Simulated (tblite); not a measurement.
## Geometry relaxation of Si$_{2}$H$_{3}$Cl$_{3}$O

- system: Si$_{2}$H$_{3}$Cl$_{3}$O ((Cl)3Si-O-SiH3)
- method: GFN2-xTB, R-SCC (tblite 0.8.0)

The geometry comes from this level: GFN2-xTB.

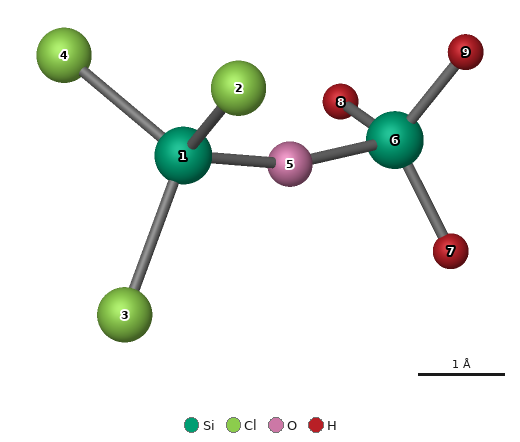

Figure 1. The structure as given in the input (ball-and-stick view, seen at a tilt; atoms are numbered from 1 in the order of the input). Bond lengths as drawn: Cl–Si 2.00 Å, H–Si 1.46 Å and O–Si 1.60 to 1.64 Å.

**Input file (calc.py)**
```python
"""GFN2-xTB geometry optimisation"""
import json
import numpy as np
from tblite.interface import Calculator
from scipy.optimize import minimize

symbols = ["Si", "Cl", "Cl", "Cl", "O", "Si", "H", "H", "H"]
numbers = np.array([14, 17, 17, 17, 8, 14, 1, 1, 1])
positions = np.array([  # bohr
    [-1.747108, -1.964729, 1.186143],
    [-1.716514, -1.280100, 4.910567],
    [-0.772785, -5.544570, 0.446259],
    [-5.130644, -1.134762, -0.298822],
    [0.334330, -0.199895, -0.114253],
    [1.971854, 2.134257, -1.324282],
    [4.407522, 0.974626, -1.885814],
    [0.572133, 2.944288, -3.556824],
    [2.081212, 4.070848, 0.637027],
])

calc = Calculator("GFN2-xTB", numbers, positions, charge=0, uhf=0)
calc.set("verbosity", 0)
calc.set("accuracy", 0.1)
last, frames, energies, grads = [None], [], [], []

def fun(x):
    calc.update(x.reshape(-1, 3))
    last[0] = calc.singlepoint(last[0])
    return float(last[0].get('energy')), last[0].get('gradient').ravel()

def show(x):
    e, g = fun(x)
    frames.append(x.reshape(-1, 3).tolist())
    energies.append(e)
    grads.append(g.reshape(-1, 3).tolist())
    print(f"{len(energies) - 1:4d} {e:16.9f} {np.abs(g).max():12.3e} {np.linalg.norm(g):12.3e}")

print("step      energy/Eh       max grad     grad norm")
show(positions.ravel())
opt = minimize(fun, positions.ravel(), jac=True, method="BFGS", callback=show, options={"gtol": 0.0001, "maxiter": 500})
print("converged:", opt.success, "-", opt.message)
fun(opt.x)
wfn = last[0]
final = opt.x.reshape(-1, 3)
print("final geometry (angstrom)")
for s, p in zip(symbols, final * 0.529177210903):
    print(f"{s:<2} {p[0]:12.6f} {p[1]:12.6f} {p[2]:12.6f}")
print(f"Total energy: {wfn.get('energy') * 2625.4996:.8f} kJ/mol")
eps = np.atleast_2d(wfn.get("orbital-energies")) * 27.211386
occ = np.atleast_2d(wfn.get("orbital-occupations"))
filled = occ.sum(axis=0) if eps.shape[0] == 1 else occ[0]
homo = np.nonzero(filled > 0.5)[0].max()
print(f"HOMO {eps[0, homo]:.4f} eV")
if homo + 1 < eps.shape[1]:
    print(f"LUMO {eps[0, homo + 1]:.4f} eV, gap {eps[0, homo + 1] - eps[0, homo]:.4f} eV")
mu = wfn.get("dipole") * 2.541746
print(f"|mu|: {np.linalg.norm(mu):.4f} D, components " + " ".join(f"{c:.4f}" for c in mu))
q = wfn.get("charges")
print("Charges:", " ".join(f"{s}{i + 1}={c:+.4f}" for i, (s, c) in enumerate(zip(symbols, q))))
out = {k: np.asarray(wfn.get(k)).tolist() for k in ("energy", "gradient", "charges", "dipole", "orbital-energies", "orbital-occupations")}
out.update(symbols=symbols, positions=(positions * 0.529177210903).tolist(), final=final.tolist(), frames=frames, step_energies=energies, grads=grads, success=bool(opt.success))
json.dump(out, open("results.json", "w"))
```

Hardware: 1 thread of Intel Xeon (Granite Rapids), 64 GiB of memory available, shared host.

Launch command:
```bash
python calc.py
```

**What the program printed**
```
step      energy/Eh       max grad     grad norm
   0    -22.942069562    2.701e-04    5.423e-04
   1    -22.942069800    1.543e-04    3.487e-04
   2    -22.942070000    7.293e-05    1.946e-04
converged: True - Optimization terminated successfully.
final geometry (angstrom)
Si    -0.924582    -1.039912     0.627862
Cl    -0.908275    -0.677379     2.598594
Cl    -0.408915    -2.933783     0.236111
Cl    -2.715300    -0.600552    -0.158275
O      0.177021    -0.105948    -0.060549
Si     1.043845     1.129543    -0.700475
H      2.332240     0.515707    -0.997935
H      0.302580     1.558062    -1.882382
H      1.101386     2.154241     0.337050
Total energy: -60234.39560697 kJ/mol
HOMO -11.9919 eV
LUMO -5.8978 eV, gap 6.0941 eV
|mu|: 2.6885 D, components 1.6276 1.8321 -1.1058
Charges: Si1=+0.6037 Cl2=-0.1698 Cl3=-0.1646 Cl4=-0.1711 O5=-0.4291 Si6=+0.5297 H7=-0.0631 H8=-0.0676 H9=-0.0681
```

**Trajectory as extended XYZ (Å, eV, eV/Å), 3 frames, from step=0 to step=2**
```
9
Properties=species:S:1:pos:R:3:forces:R:3 step=0 energy=-624.28552
Si   -0.9245   -1.0397    0.6277   -0.0019  -0.0088   0.0065
Cl   -0.9083   -0.6774    2.5986    0.0017   0.0005   0.0005
Cl   -0.4089   -2.9341    0.2361    0.0003   0.0085  -0.0008
Cl   -2.7150   -0.6005   -0.1581   -0.0082  -0.0013  -0.0043
O     0.1769   -0.1058   -0.0605    0.0036  -0.0037  -0.0031
Si    1.0435    1.1294   -0.7008    0.0139   0.0045   0.0109
H     2.3324    0.5158   -0.9979   -0.0045  -0.0006   0.0001
H     0.3028    1.5580   -1.8822   -0.0063   0.0010  -0.0074
H     1.1013    2.1542    0.3371    0.0013  -0.0001  -0.0025
9
Properties=species:S:1:pos:R:3:forces:R:3 step=1 energy=-624.28552
Si   -0.9245   -1.0398    0.6278   -0.0011  -0.0042   0.0038
Cl   -0.9083   -0.6774    2.5986    0.0016   0.0006   0.0010
Cl   -0.4089   -2.9340    0.2361    0.0008   0.0064  -0.0011
Cl   -2.7151   -0.6005   -0.1582   -0.0066  -0.0017  -0.0034
O     0.1770   -0.1058   -0.0605    0.0021  -0.0045  -0.0019
Si    1.0436    1.1295   -0.7007    0.0079   0.0033   0.0063
H     2.3323    0.5157   -0.9979   -0.0024  -0.0013  -0.0002
H     0.3027    1.5581   -1.8823   -0.0038   0.0000  -0.0038
H     1.1013    2.1542    0.3371    0.0015   0.0015  -0.0007
9
Properties=species:S:1:pos:R:3:forces:R:3 step=2 energy=-624.28553
Si   -0.9246   -1.0399    0.6279   -0.0011   0.0028  -0.0003
Cl   -0.9083   -0.6774    2.5986    0.0014   0.0007   0.0017
Cl   -0.4089   -2.9338    0.2361    0.0014   0.0026  -0.0016
Cl   -2.7153   -0.6006   -0.1583   -0.0033  -0.0024  -0.0017
O     0.1770   -0.1060   -0.0605    0.0011  -0.0036  -0.0009
Si    1.0438    1.1295   -0.7005   -0.0022   0.0002  -0.0006
H     2.3322    0.5157   -0.9979    0.0007  -0.0024  -0.0006
H     0.3026    1.5581   -1.8824    0.0002  -0.0017   0.0021
H     1.1014    2.1542    0.3371    0.0018   0.0037   0.0019
```

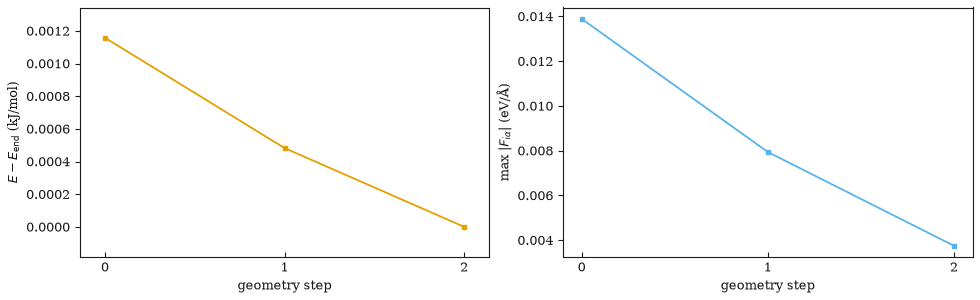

Figure 2. Progress of the relaxation, step by step (steps are counted from 0). The atoms keep their places after the best rigid fit (all moves are under 0.005 Å). Over 2 geometry steps the energy falls by next to nothing (0.0 kJ/mol). The largest force component goes from 0.014 to 0.0037 eV/Å.

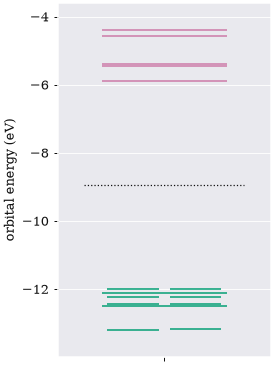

Figure 3. Orbital energies near the frontier; the dotted line parts filled from empty levels, and levels within 0.02 eV of each other stand side by side. Highest filled −11.99 eV, lowest empty −5.90 eV, 6.09 eV apart.

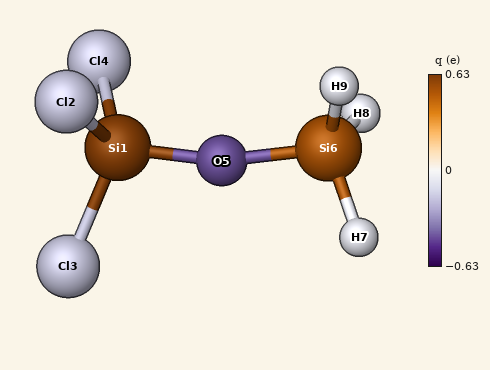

Figure 4. Mulliken charges, as the colour of each atom (ball-and-stick view, seen on its broad side; atoms are numbered from 1 in the order of the input). By element: Si +0.53 to +0.60, Cl −0.17 to −0.16, O −0.43 and H −0.07 to −0.06 e.

**Results in brief**

```json
{"quantity": "outcome", "value": "converged"}
{"quantity": "total energy", "value": "−22.942070 hartree"}
{"quantity": "basis functions", "value": "52"}
{"quantity": "largest force", "value": "0.005 eV/Å"}
{"quantity": "HOMO", "value": "−11.99 eV"}
{"quantity": "LUMO", "value": "−5.90 eV"}
{"quantity": "dipole moment", "value": "2.69 D"}
{"quantity": "peak memory", "value": "0.083 GiB"}
```

Run time: the tblite run behind this (9 atoms in its input) took 0.36 s of wall time on one thread of Intel Xeon 6975P-C (Granite Rapids). The machine was shared with other jobs, which can slow a run.
